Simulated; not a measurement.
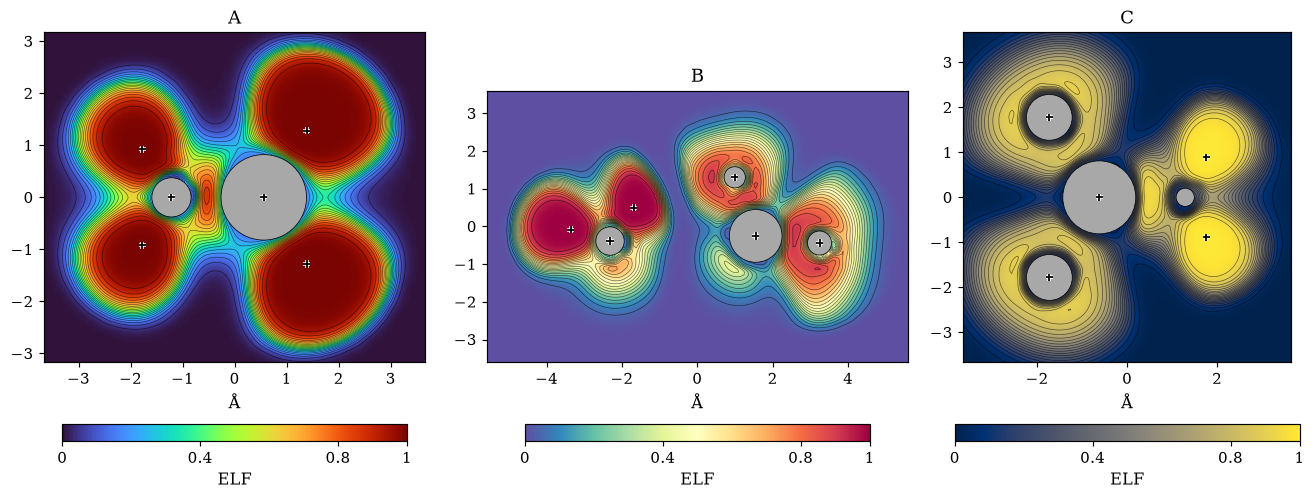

The ELF of 3 systems, each on a plane through atoms (crosses mark nuclei in the plane; grey discs cover the cores).

The calculation used an electronic-structure code, RKS PBE0-D4/def2-TZVPP.

System 1: H5NOSi···CH4, the plane of atoms N5, Si1 and O7. The product side of a reaction path; geometry: PBE0-D4/def2-TZVP.

```xyz
13

Si    0.0724    1.1581   -0.0133
C    -0.4042   -2.6493    0.4640
H    -1.2620    0.8021    0.5159
H     1.1827    0.6100    0.8099
N     0.3015    2.8472    0.0253
H    -0.3823   -2.0962   -0.4745
O     0.0591    0.4645   -1.5112
H    -1.2902   -2.3643    1.0311
H    -0.4325   -3.7197    0.2607
H     0.4877   -2.4146    1.0453
H     1.1882    3.2659    0.2438
H    -0.3590    3.5105   -0.3418
H     0.8387    0.5858   -2.0551
```

System 2: CH3AlCl2···H2, the plane of atoms Cl3, Al1 and Cl4. The product side of a reaction path; geometry: PBE0-D4/def2-TZVP.

```yaml
atoms:
  - { symbol: Al, position_ang: [-0.6829, -0.2147, -0.4937] }
  - { symbol: H, position_ang: [0.5300, 1.6428, -1.3801] }
  - { symbol: Cl, position_ang: [-0.3405, -1.2295, -2.2961] }
  - { symbol: Cl, position_ang: [-2.3900, 1.0010, -0.4314] }
  - { symbol: H, position_ang: [0.9387, 1.5005, -0.7635] }
  - { symbol: C, position_ang: [0.3378, -0.6067, 1.0967] }
  - { symbol: H, position_ang: [1.3697, -0.8737, 0.8559] }
  - { symbol: H, position_ang: [0.3426, 0.2384, 1.7893] }
  - { symbol: H, position_ang: [-0.1054, -1.4579, 1.6230] }
```

System 3: CH4Ge···NH3, the plane of atoms H9, C3 and H10. The product side of a reaction path; geometry: PBE0-D4/def2-TZVP.

```xyz
10

Ge   -0.8645    0.1241    0.4949
N     1.5922   -0.1543    0.4010
C    -1.5458    0.1068   -1.1481
H     1.7044   -0.2273   -0.6042
H    -0.6314    1.4308    1.2608
H    -0.9121   -1.1085    1.4042
H     1.9605   -0.9980    0.8258
H     2.1400    0.6340    0.7271
H    -1.8241   -0.8219   -1.6285
H    -1.6192    1.0142   -1.7329
```

Q: Which map belongs to which system?

A: Panel A is system 3, CH4Ge···NH3: the plane holds Ge, C and H. C–Ge (1.78 Å): the ELF peaks at about 0.85 in the valence shell of C, 0.7 Å from its nucleus, and is about 0.55 at the midpoint. Panel B is system 1, H5NOSi···CH4: the plane holds Si, C, N, H and O. C2···Si1 (3.87 Å): the ELF dips to about 0 between them; a non-bonded, intermolecular contact. Panel C is system 2, CH3AlCl2···H2: the plane holds Al, Cl and H. Al–Cl (2.10 Å): the ELF peaks at about 0.85 in the valence shell of Cl, 0.9 Å from its nucleus, and is about 0.80 at the midpoint.

Cost: 3 timed runs behind this (PBE0-D4/def2-TZVPP; inputs of 9 to 13 atoms) needed 2.3 to 3 s of wall time each, on 4 threads of Arm Neoverse V1. Launch command: `dft run in.yaml --threads 4 --pin off --events-out ev --progress --plain --max-ram 9574MiB`. The hosts were shared, and the program was a development build.
